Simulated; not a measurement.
**ClH5W: molecular dynamics**

Purpose: to follow the molecule's vibrations and see whether its bonds hold. The start is relaxed first. Runs: 150 steps of 0.5 fs at constant energy, with velocities drawn for 100 K; 150 steps of 0.5 fs at constant energy (fourth-order Milne integrator), with velocities drawn for 300 K.

Program: an electronic-structure code. Level of theory: RKS PBE-D4/def2-mTZVP. These are calculated values, not measurements.

### Step 1. The starting structure

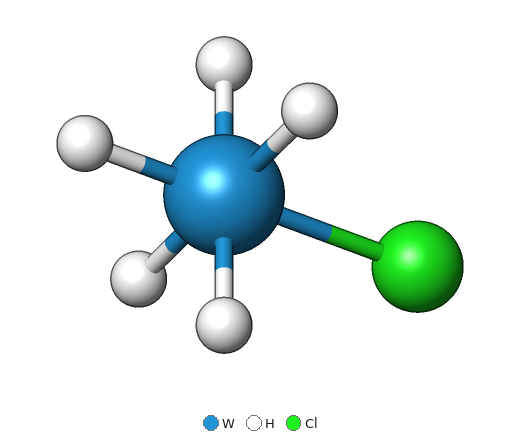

Start, viewed from a free direction; tungsten blue, hydrogen white, chlorine green.

Structure file:

```xyz
7

W     0.0000    0.0000    0.0000
H     0.0000    0.0000    1.7200
H     1.7200    0.0000    0.0000
H     0.0000    1.7200    0.0000
H    -1.7200    0.0000    0.0000
Cl    0.0000   -2.3900    0.0000
H     0.0000    0.0000   -1.7200
```

### Step 2. Relaxing the start

Contents of input.yaml:

```yaml
crystal:
  periodic: [false, false, false]
  atoms:
    - { symbol: W, position_ang: [0.0, 0.0, 0.0] }
    - { symbol: H, position_ang: [0.0, 0.0, 1.72] }
    - { symbol: H, position_ang: [1.72, 0.0, 0.0] }
    - { symbol: H, position_ang: [0.0, 1.72, 0.0] }
    - { symbol: H, position_ang: [-1.72, 0.0, 0.0] }
    - { symbol: Cl, position_ang: [0.0, -2.39, 0.0] }
    - { symbol: H, position_ang: [0.0, 0.0, -1.72] }
basis:
  gaussian: { orbitals: def2-mTZVP }
hamiltonian:
  xc: pbe
  dispersion: d4
relax:
  f_tol: 0.02
  max_steps: 40
output:
  orbitals: {}
```

Started as:

```
$ dft run input.yaml --threads 1 --pin off --max-ram 2048MiB --backend cpu --events-out ev --progress --plain --runs-dir out
```

The program printed, cut to the lines that bear on the results:

```text
Warning: RAYON_NUM_THREADS=1 ignored (pool sized by the plan → 1); use --threads N
[...]
Functional definition: PBE
[...]
791 factors; their error is unknown
[...]
mean field -14419.05172975 eV, -529.8903774840 hartree, gradient 2.1e-5 eV, S^2 0.000000; 12 other end points of the search recorded, 0 dependent functions left out
[...]
reference -14419.05177488 eV, -529.8903791427 hartree; 18, 18 occupied and 55, 55 virtual orbitals, 791 factors
relax step   1: F+E_penalty+E_count = -14419.19996276 eV  Δ(F+E_penalty+E_count) = +0.000e0 eV  max|allowed force component| = 8.135e0 eV/Å  Δτ_max = 0.0000 Å  (478 SCF iters, accepted)
[...]
relax step   7: F+E_penalty+E_count = -14423.86886412 eV  Δ(F+E_penalty+E_count) = -6.373e-3 eV  max|allowed force component| = 9.802e-2 eV/Å  Δτ_max = 0.0296 Å  (30 SCF iters, accepted)
[...]
relax step   8: F+E_penalty+E_count = -14423.86913450 eV  Δ(F+E_penalty+E_count) = -2.704e-4 eV  max|allowed force component| = 3.680e-3 eV/Å  Δτ_max = 0.0044 Å  (31 SCF iters, accepted)
791 factors; their error is unknown
[...]
mean field -14423.72788679 eV, -530.0622230858 hartree, gradient 1.3e-5 eV, S^2 0.000000; 4 other end points of the search recorded, 0 dependent functions left out
[...]
reference -14423.72793073 eV, -530.0622247004 hartree; 18, 18 occupied and 55, 55 virtual orbitals, 791 factors
Total energy: -14423.86917844 eV, -530.0674154580 hartree
Atom 0 at    -0.000000    -0.515345     0.000000 Å, force    -0.000000    -0.003680     0.000000 eV/Å
Atom 1 at     0.000000     0.371773     1.448903 Å, force    -0.000000     0.000327    -0.000712 eV/Å
Atom 2 at     1.448903     0.371773    -0.000000 Å, force    -0.000712     0.000327    -0.000000 eV/Å
Atom 3 at     0.000000     1.198034    -0.000000 Å, force    -0.000000     0.000921     0.000000 eV/Å
Atom 4 at    -1.448903     0.371773    -0.000000 Å, force     0.000712     0.000327     0.000000 eV/Å
Atom 5 at    -0.000000    -2.839783     0.000000 Å, force     0.000000     0.001453     0.000000 eV/Å
Atom 6 at     0.000000     0.371773    -1.448903 Å, force     0.000000     0.000327     0.000712 eV/Å
Dipole moment:    -0.000000     0.035101     0.000000 e Å
```

It took 35 s on 1 thread of Arm Neoverse V2, shared host; peak memory 0.14 GiB.

Step by step:

```csv
step,energy from step 1 (eV),largest force component (eV/Å)
1,0.0000,8.1351
2,-1.8780,2.8624
3,-3.1077,2.6929
4,-4.1024,1.9314
5,-4.5622,1.4544
6,-4.6625,0.3774
7,-4.6689,0.0980
8,-4.6692,0.0037
```

Step 1 is the start.

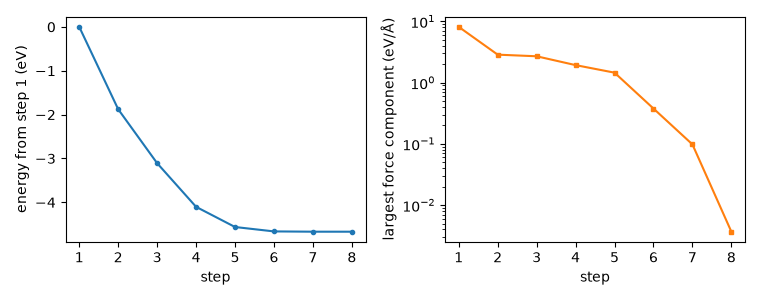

Energy and largest force along the relaxation.

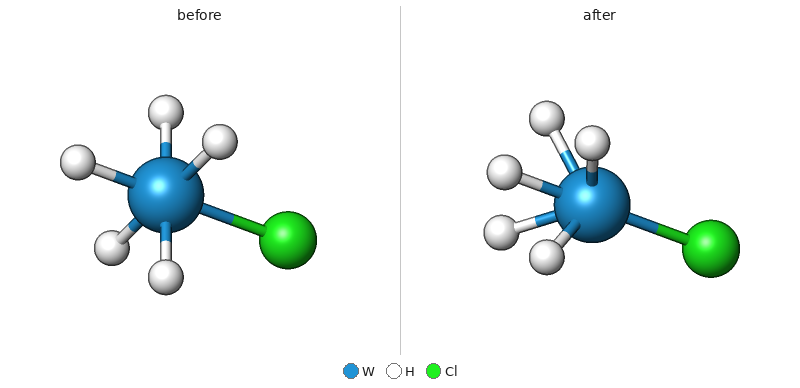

The structure before (left) and after (right), drawn at the same scale.

After: Bond lengths: W1–H2 1.699 Å, W1–H3 1.699 Å, W1–H4 1.713 Å, W1–H5 1.699 Å, W1–Cl6 2.324 Å, W1–H7 1.699 Å. Angles (14 of 15 angles, heavy atoms first): H2–W1–Cl6 121.5°, H3–W1–Cl6 121.5°, H4–W1–Cl6 180.0°, H5–W1–Cl6 121.5°, Cl6–W1–H7 121.5°, H2–W1–H3 74.2°, H2–W1–H4 58.5°, H2–W1–H5 74.2°, H2–W1–H7 117.0°, H3–W1–H4 58.5°, H3–W1–H5 117.0°, H3–W1–H7 74.2°, H4–W1–H5 58.5°, H4–W1–H7 58.5°.

### Step 3. Run 1

150 steps of 0.5 fs at constant energy, with velocities drawn for 100 K, from the relaxed start.

Contents of input.yaml:

```yaml
crystal:
  periodic: [false, false, false]
  atoms:
    - { symbol: W, position_ang: [0.0, -0.515345, 0.0] }
    - { symbol: H, position_ang: [0.0, 0.371773, 1.448903] }
    - { symbol: H, position_ang: [1.448903, 0.371773, 0.0] }
    - { symbol: H, position_ang: [0.0, 1.198034, 0.0] }
    - { symbol: H, position_ang: [-1.448903, 0.371773, 0.0] }
    - { symbol: Cl, position_ang: [0.0, -2.839783, 0.0] }
    - { symbol: H, position_ang: [0.0, 0.371773, -1.448903] }
basis:
  gaussian: { orbitals: def2-mTZVP }
hamiltonian:
  xc: pbe
  dispersion: d4
md:
  timestep: 0.5
  n_steps: 150
  ensemble: nve
  temperature: 100.0
  initial_velocities: maxwell_boltzmann
  seed: 137202
```

Started as:

```
$ dft run input.yaml --threads 1 --pin off --max-ram 2048MiB --backend cpu --events-out ev --progress --plain --runs-dir out
```

The program printed, cut to the lines that bear on the results:

```text
Warning: RAYON_NUM_THREADS=1 ignored (pool sized by the plan → 1); use --threads N
[...]
[... 1 set-up line as earlier in the session ...]
[...]
791 factors; their error is unknown
[...]
mean field -14423.72788679 eV, -530.0622230858 hartree, gradient 1.7e-5 eV, S^2 0.000000; 3 other end points of the search recorded, 0 dependent functions left out
[...]
reference -14423.72793073 eV, -530.0622247004 hartree; 18, 18 occupied and 55, 55 virtual orbitals, 791 factors
md step     0: t =     0.00 fs  T =   100.0 K  F+E_penalty+E_count = -14423.86913451 eV  E_kin = 0.064630 eV  conserved = -14423.80450451 eV  (77 SCF iters)
[...]
md step    19: t =     9.50 fs  T =    65.6 K  F+E_penalty+E_count = -14423.84680573 eV  E_kin = 0.042422 eV  conserved = -14423.80438368 eV  (29 SCF iters, 5 dispersion substeps)
[...]
md step    38: t =    19.00 fs  T =    38.1 K  F+E_penalty+E_count = -14423.82884297 eV  E_kin = 0.024598 eV  conserved = -14423.80424536 eV  (29 SCF iters, 5 dispersion substeps)
[...]
md step    57: t =    28.50 fs  T =    24.0 K  F+E_penalty+E_count = -14423.81968916 eV  E_kin = 0.015541 eV  conserved = -14423.80414777 eV  (30 SCF iters, 5 dispersion substeps)
[...]
md step    74: t =    37.00 fs  T =    42.7 K  F+E_penalty+E_count = -14423.83172906 eV  E_kin = 0.027587 eV  conserved = -14423.80414208 eV  (30 SCF iters, 5 dispersion substeps)
md step    75: t =    37.50 fs  T =    46.0 K  F+E_penalty+E_count = -14423.83387545 eV  E_kin = 0.029720 eV  conserved = -14423.80415521 eV  (30 SCF iters, 5 dispersion substeps)
```

### Step 4. The log goes on: dynamics from the start

The log, continued, cut to the lines that bear on the results:

```text
md step    76: t =    38.00 fs  T =    53.2 K  F+E_penalty+E_count = -14423.83854271 eV  E_kin = 0.034351 eV  conserved = -14423.80419144 eV  (30 SCF iters, 5 dispersion substeps)
[...]
md step    94: t =    47.00 fs  T =   108.6 K  F+E_penalty+E_count = -14423.87446683 eV  E_kin = 0.070199 eV  conserved = -14423.80426813 eV  (30 SCF iters, 7 dispersion substeps)
[...]
md step   112: t =    56.00 fs  T =   189.5 K  F+E_penalty+E_count = -14423.92684927 eV  E_kin = 0.122488 eV  conserved = -14423.80436163 eV  (30 SCF iters, 7 dispersion substeps)
[...]
md step   130: t =    65.00 fs  T =   280.9 K  F+E_penalty+E_count = -14423.98597938 eV  E_kin = 0.181553 eV  conserved = -14423.80442653 eV  (30 SCF iters, 9 dispersion substeps)
[...]
md step   150: t =    75.00 fs  T =   285.3 K  F+E_penalty+E_count = -14423.98873064 eV  E_kin = 0.184386 eV  conserved = -14423.80434511 eV  (28 SCF iters, 9 dispersion substeps)
Total energy: -14423.98877300 eV, -530.0718104770 hartree
Atom 0 at    -0.009132    -0.505879    -0.021763 Å, force    -0.158866    -0.761094     0.972999 eV/Å
Atom 1 at     0.158082    -0.080030     1.623160 Å, force    -0.022033    -0.179766    -0.581092 eV/Å
Atom 2 at     1.515153    -0.302732     0.680737 Å, force    -0.044799    -0.109078    -0.208417 eV/Å
Atom 3 at     0.253307     1.142034     0.364466 Å, force     0.158718     0.164502     0.120995 eV/Å
Atom 4 at    -1.325622    -0.145043     1.007079 Å, force    -0.025359     0.167743    -0.358407 eV/Å
Atom 5 at     0.017921    -2.845859     0.045536 Å, force     0.191010     0.629952     0.013010 eV/Å
Atom 6 at     0.434408     0.558100    -1.307699 Å, force    -0.098671     0.087741     0.040912 eV/Å
Dipole moment:    -0.186042    -0.043590    -0.236554 e Å
```

Wall time 5.4 min (1 thread of Arm Neoverse V2, shared host); peak memory 0.13 GiB.

### Step 5. Frames and traces

One step in 6; energies are changes from step 0:

```csv
time (fs),T (K),potential energy change (meV/atom),total energy change (meV/atom)
0.0,100,0.0,0.00
3.0,44,5.2,0.05
6.0,56,4.1,0.03
9.0,75,2.3,0.01
12.0,22,7.3,0.05
15.0,66,3.2,0.02
18.0,62,3.5,0.02
21.0,19,7.5,0.05
24.0,72,2.6,0.01
27.0,43,5.3,0.03
30.0,37,5.8,0.04
33.0,89,1.0,0.00
36.0,48,4.8,0.04
39.0,75,2.3,0.03
42.0,111,-1.0,0.01
45.0,81,1.8,0.05
48.0,132,-3.0,0.02
51.0,149,-4.5,0.02
54.0,146,-4.2,0.04
57.0,209,-10.0,0.01
60.0,213,-10.4,0.03
63.0,238,-12.7,0.03
66.0,291,-17.6,0.01
69.0,276,-16.2,0.04
72.0,286,-17.1,0.02
75.0,285,-17.1,0.02
```

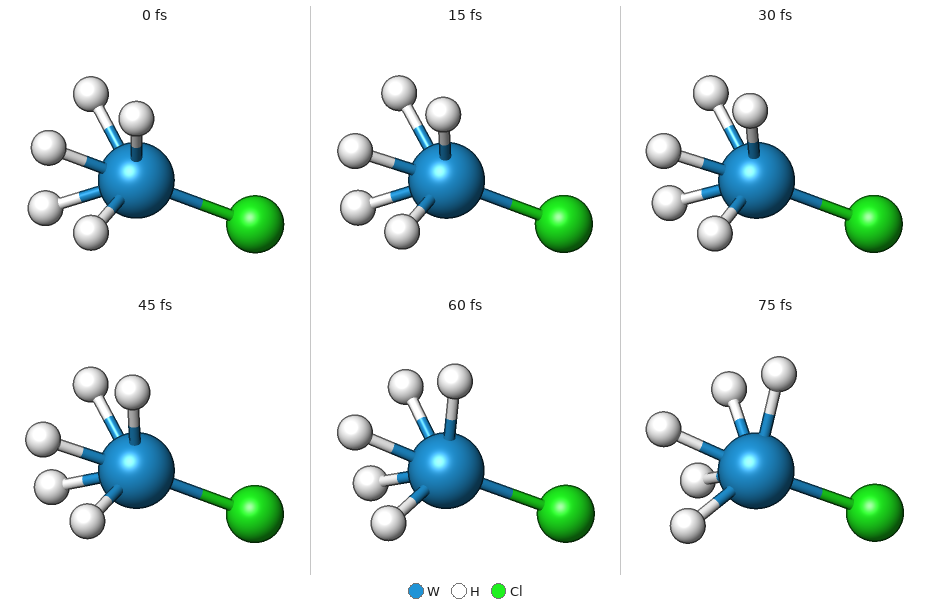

The system at six times, viewed from a free direction. Sticks join atoms within a bonding distance in each frame.

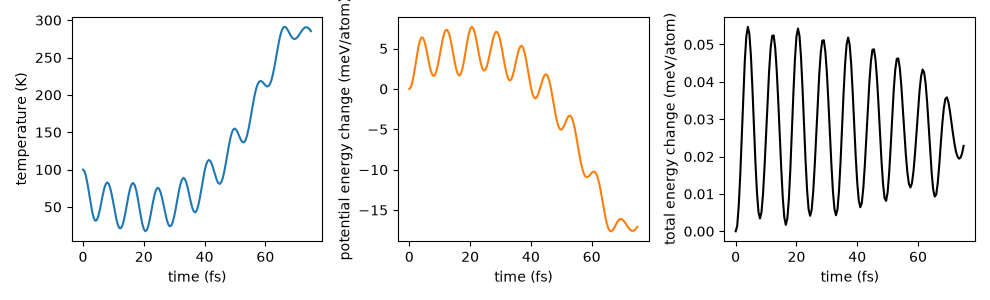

Traces against time; each panel has its own scale.

(Part 1 of 2 ends here.)
